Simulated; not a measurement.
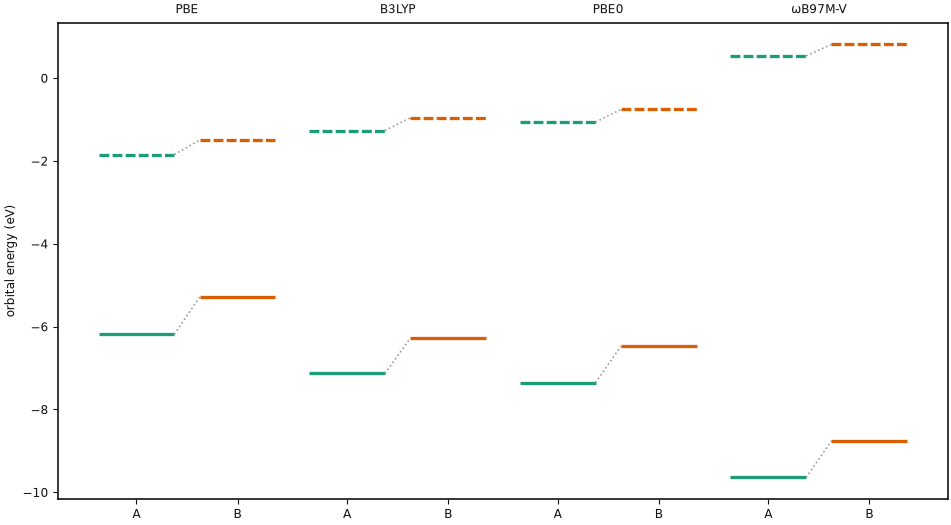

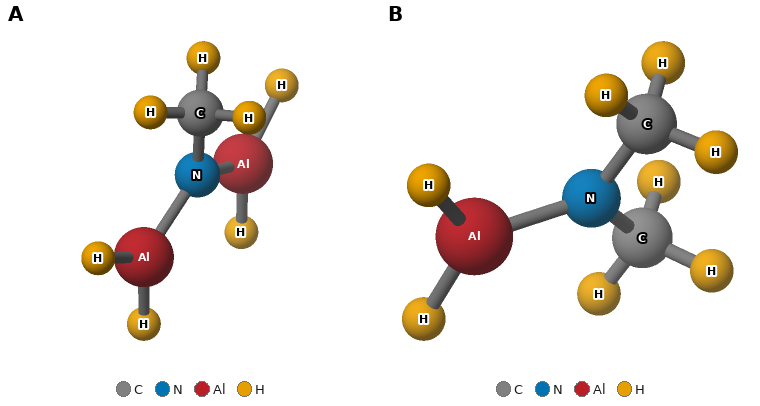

One change: A, CH₇Al₂N (SMILES C[N]([AlH2])[AlH2]), becomes B, C₂H₈AlN (SMILES C[N](C)[AlH2]). AlH₂ on N is replaced by CH₃. HOMO (solid) and LUMO (dashed) computed in def2-TZVPP at PBE0-D4/def2-TZVP geometries, both minima by their frequencies, gas phase. Empty levels above zero depend strongly on the basis.

Q: What does the change do to HOMO and LUMO?

A: PBE: the HOMO rises by 0.90 eV, the LUMO rises by 0.35 eV, and the separation goes from 4.34 to 3.79 eV. B3LYP: the HOMO rises by 0.85 eV, the LUMO rises by 0.31 eV, and the separation goes from 5.87 to 5.32 eV. PBE0: the HOMO rises by 0.88 eV, the LUMO rises by 0.31 eV, and the separation goes from 6.29 to 5.72 eV. ωB97M-V: the HOMO rises by 0.88 eV, the LUMO rises by 0.28 eV, and the separation goes from 10.18 to 9.57 eV.

Q: Do the functionals agree on the effect?

A: They agree on the direction for both levels; the HOMO shift lies between 0.85 and 0.90 eV and the LUMO shift between 0.28 and 0.35 eV, while the separations themselves differ by up to 5.8 eV between functionals.
